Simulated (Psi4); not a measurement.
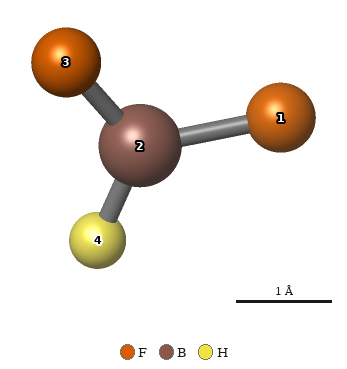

Fig. 1: The input geometry (ball-and-stick view, seen at a tilt; atoms are numbered from 1 in the order of the input). Bond lengths as drawn: B–F 1.31 to 1.51 Å and B–H 1.19 Å.

BHF2: single-point calculation

BHF2, computed with PBE/def2-SVP, RKS, dispersion D3(BJ) (Psi4 1.11).

## The input (bf2h.dat)
```
memory 1.6 GB

molecule {
  F      1.327760     0.530098    -0.419975
  B     -0.001900    -0.031000     0.025200
  F     -1.095400     0.528700    -0.438900
  H     -0.057000    -0.954600     0.775600
  symmetry c1
}


e_tot, wfn = energy('pbe-d3bj/def2-SVP', return_wfn=True)
print_variables()
```

Run on 1 thread of Intel Xeon (Granite Rapids), 64 GiB of memory available, shared host.

Launch command:
```bash
psi4 bf2h.dat bf2h.out -n 1
```

## What the program printed
```
Psi4 1.11 release

   => Loading Basis Set <=

    Name: DEF2-SVP
    Role: ORBITAL
    Keyword: BASIS

   => PBE-D3(BJ): Empirical Dispersion <=

        s6 =       1.000000
        s8 =       0.787500
        a1 =       0.428900
        a2 =       4.440700

         ---------------------------------------------------------
                                   SCF
                              RKS Reference
                        1 Threads,   1525 MiB Core
         ---------------------------------------------------------

  ==> Geometry <==

    Molecular point group: c1
    Full point group: C1

    Geometry (in Angstrom), charge = 0, multiplicity = 1:

       Center              X                  Y                   Z               Mass
    ------------   -----------------  -----------------  -----------------  -----------------
         F            1.241062060657     0.153960581821    -0.114897037182    18.998403162730
         B           -0.088597939343    -0.407137418179     0.330277962818    11.009305360000
         F           -1.182097939343     0.152562581821    -0.133822037182    18.998403162730
         H           -0.143697939343    -1.330737418179     1.080677962818     1.007825032230

  Running in c1 symmetry.

  Rotational constants: A =      2.26040  B =      0.30141  C =      0.26594 [cm^-1]
  Rotational constants: A =  67765.14869  B =   9035.90543  C =   7972.80040 [MHz]
  Nuclear repulsion =   58.016433750411352

  Charge       = 0
  Multiplicity = 1
  Electrons    = 24
  Nalpha       = 12
  Nbeta        = 12

  ==> Algorithm <==

  SCF Algorithm Type is DF.
  DIIS enabled.
  MOM disabled.
  Fractional occupation disabled.
  Guess Type is SAD.
  Energy threshold   = 1.00e-06
  Density threshold  = 1.00e-06
  Integral threshold = 1.00e-12

  ==> Primary Basis <==

  Basis Set: DEF2-SVP
    Blend: DEF2-SVP
    Number of shells: 21
    Number of basis functions: 47
    Number of Cartesian functions: 50
    Spherical Harmonics?: true
    Max angular momentum: 2

  ==> DFT Potential <==

   => LibXC <=

    Version 7.1.2

   => Composite Functional: PBE-D3BJ2B <=

    PBE GGA Exchange-Correlation Functional

    Deriv               =              1
    GGA                 =           TRUE
    Meta                =          FALSE

    Exchange Hybrid     =          FALSE
    MP2 Hybrid          =          FALSE

   => Exchange Functionals <=

    1.0000     XC_GGA_X_PBE

   => Correlation Functionals <=

    1.0000     XC_GGA_C_PBE

   => LibXC Density Thresholds  <==

    XC_GGA_C_PBE:  1.00E-12
    XC_GGA_X_PBE:  1.00E-15

   => Molecular Quadrature <=

    Radial Scheme          =       TREUTLER
    Pruning Scheme         =           NONE
    Nuclear Scheme         =       TREUTLER

    Blocking Scheme        =         OCTREE
    BS radius alpha        =              1
    Pruning alpha          =              1
    Radial Points          =             75
    Spherical Points       =            302
    Total Points           =          87784
    Total Blocks           =            712
    Max Points             =            256
    Max Functions          =             46
    Weights Tolerance      =       1.00E-15

   => Loading Basis Set <=

    Name: (DEF2-SVP AUX)
    Role: JKFIT
    Keyword: DF_BASIS_SCF

  ==> Integral Setup <==

  DFHelper Memory: AOs need 0.005 GiB; user supplied 1.011 GiB.
  SCF_SUBTYPE=INCORE selected. In-core MEM_DF algorithm will be used.
  Using in-core AOs.

  ==> MemDFJK: Density-Fitted J/K Matrices <==

    J tasked:                   Yes
    K tasked:                    No
    wK tasked:                   No
    Memory [MiB]:              1034
    Algorithm:                 Core
    Schwarz Cutoff:           1E-12
    Mask sparsity (%):       0.2716
    Fitting Condition:        1E-10

   => Auxiliary Basis Set <=

  Basis Set: (DEF2-SVP AUX)
    Blend: DEF2-UNIVERSAL-JKFIT
    Number of shells: 81
    Number of basis functions: 247
    Number of Cartesian functions: 295
    Spherical Harmonics?: true
    Max angular momentum: 4

  Cached 100.0% of DFT collocation blocks in 0.107 [GiB].

  Minimum eigenvalue in the overlap matrix is 2.2441278347E-02.
  Reciprocal condition number of the overlap matrix is 6.1792222503E-03.
    Using symmetric orthogonalization.

  ==> Pre-Iterations <==

  SCF Guess: Superposition of Atomic Densities via on-the-fly atomic UHF (no occupation information).

   -------------------------
    Irrep   Nso     Nmo
   -------------------------
     A         47      47
   -------------------------
    Total      47      47
   -------------------------

  ==> Iterations <==

                           Total Energy        Delta E     RMS |[F,P]|

   @DF-RKS iter SAD:  -224.28675521952121   -2.24287e+02   0.00000e+00
   @DF-RKS iter   1:  -224.76450868056600   -4.77753e-01   8.52666e-03 ADIIS/DIIS
   @DF-RKS iter   2:  -224.66886359923421    9.56451e-02   1.46873e-02 ADIIS/DIIS
   @DF-RKS iter   3:  -224.81547482095061   -1.46611e-01   2.39344e-03 ADIIS/DIIS
   @DF-RKS iter   4:  -224.82082853601651   -5.35372e-03   9.51443e-04 ADIIS/DIIS
   @DF-RKS iter   5:  -224.82148682181645   -6.58286e-04   1.87597e-04 ADIIS/DIIS
   @DF-RKS iter   6:  -224.82151546981419   -2.86480e-05   3.05821e-05 DIIS
   @DF-RKS iter   7:  -224.82151641165726   -9.41843e-07   3.47649e-06 DIIS
   @DF-RKS iter   8:  -224.82151642213944   -1.04822e-08   3.42854e-07 DIIS
  Energy and wave function converged.

  ==> Post-Iterations <==

   Electrons on quadrature grid:
      Ntotal   =   23.9999703590 ; deviation = -2.964e-05

    Orbital Energies [Eh]
    ---------------------

    Doubly Occupied:

       1A    -24.307801     2A    -24.257129     3A     -6.645837
       4A     -1.129281     5A     -1.036870     6A     -0.521979
       7A     -0.449654     8A     -0.443212     9A     -0.433789
      10A     -0.351314    11A     -0.349481    12A     -0.325970

    Virtual:

      13A     -0.067984    14A      0.039916    15A      0.092860
      16A      0.151987    17A      0.216935    18A      0.245486
      19A      0.277787    20A      0.393710    21A      0.580926
      22A      0.858195    23A      0.955485    24A      0.993632
      25A      1.029559    26A      1.181619    27A      1.184171
      28A      1.215010    29A      1.246851    30A      1.274722
      31A      1.337103    32A      1.414028    33A      1.441051
      34A      1.631467    35A      1.675350    36A      1.895663
      37A      2.379647    38A      2.923098    39A      2.938514
      40A      2.977775    41A      2.994896    42A      3.075496
      43A      3.104172    44A      3.219482    45A      3.390940
      46A      3.561482    47A      3.665336

    Final Occupation by Irrep:
              A
    DOCC [    12 ]
    NA   [    12 ]
    NB   [    12 ]

  @DF-RKS Final Energy:  -224.82151642213944

   => Energetics <=

    Nuclear Repulsion Energy =             58.0164337504113519
    One-Electron Energy =                -427.2831005823671831
    Two-Electron Energy =                 169.5102108409593313
    DFT Exchange-Correlation Energy =     -25.0640444810014600
    Empirical Dispersion Energy =          -0.0010159501414964
    VV10 Nonlocal Energy =                  0.0000000000000000
    Total Energy =                       -224.8215164221394389

Computation Completed

Properties will be evaluated at   0.000000,   0.000000,   0.000000 [a0]

Properties computed using the SCF density matrix

 Multipole Moments:

 ------------------------------------------------------------------------------------
     Multipole            Electronic (a.u.)      Nuclear  (a.u.)        Total (a.u.)
 ------------------------------------------------------------------------------------

 L = 1.  Multiply by 2.5417464519 to convert [e a0] to [Debye]
 Dipole X            :         -0.2165014           -0.1058446           -0.3223460
 Dipole Y            :          0.8429410           -1.1484169           -0.3054759
 Dipole Z            :         -0.6870603            0.9327615            0.2457012
 Magnitude           :                                                    0.5075348

 ------------------------------------------------------------------------------------

	total time  =          3 seconds =       0.05 minutes

  Variable Map:
  ----------------------------------------------------------------------------
  "CURRENT ENERGY"                          =>    -224.821516422139
  "CURRENT REFERENCE ENERGY"                =>    -224.821516422139
  "DD SOLVATION ENERGY"                     =>       0.000000000000
  "DFT FUNCTIONAL TOTAL ENERGY"             =>    -224.820500471998
  "DFT TOTAL ENERGY"                        =>    -224.821516422139
  "DFT VV10 ENERGY"                         =>       0.000000000000
  "DFT XC ENERGY"                           =>     -25.064044481001
  "DISPERSION CORRECTION ENERGY"            =>      -0.001015950141
  "GRID ELECTRONS ALPHA"                    =>      11.999985179517
  "GRID ELECTRONS BETA"                     =>      11.999985179517
  "GRID ELECTRONS TOTAL"                    =>      23.999970359035
  "NUCLEAR REPULSION ENERGY"                =>      58.016433750411
  "ONE-ELECTRON ENERGY"                     =>    -427.283100582367
  "PBE-D3(BJ) DISPERSION CORRECTION ENERGY" =>      -0.001015950141
  "PCM POLARIZATION ENERGY"                 =>       0.000000000000
  "PE ENERGY"                               =>       0.000000000000
  "SCF ITERATION ENERGY"                    =>    -224.821516422139
  "SCF ITERATIONS"                          =>       8.000000000000
  "SCF TOTAL ENERGY"                        =>    -224.821516422139
  "TWO-ELECTRON ENERGY"                     =>     169.510210840959
  "XC GRID RADIAL POINTS"                   =>      75.000000000000
  "XC GRID SPHERICAL POINTS"                =>     302.000000000000
  "XC GRID TOTAL POINTS"                    =>   87784.000000000000

  Array Variable Map:
  ----------------------------------------------------------------------------
  "CURRENT DIPOLE"                          =>      -0.322346026986 ... 0.245701167759 1 by 3
  "SCF DIPOLE"                              =>      -0.322346026986 ... 0.245701167759 1 by 3
  "SCF TOTAL ENERGIES"                      =>    -224.286755219521 ... -224.821516422139 1 by 9

    Psi4 run time: 0:00:03.04
```

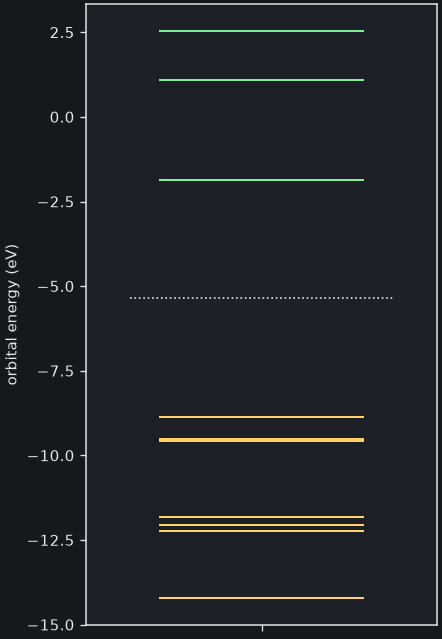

Fig. 2: Orbital energies near the frontier; the dotted line parts filled from empty levels, and levels within 0.02 eV of each other stand side by side. Highest filled −8.87 eV, lowest empty −1.85 eV, 7.02 eV apart.

## Results in brief

| quantity | value |
| --- | --- |
| outcome | converged |
| total energy | −224.821516 hartree |
| dispersion energy | −0.001016 hartree |
| basis functions | 47 |
| HOMO | −8.87 eV |
| LUMO | −1.85 eV |
| dipole moment | 1.29 D |
| wall time | 4.2 s |
| peak memory | 0.32 GiB |
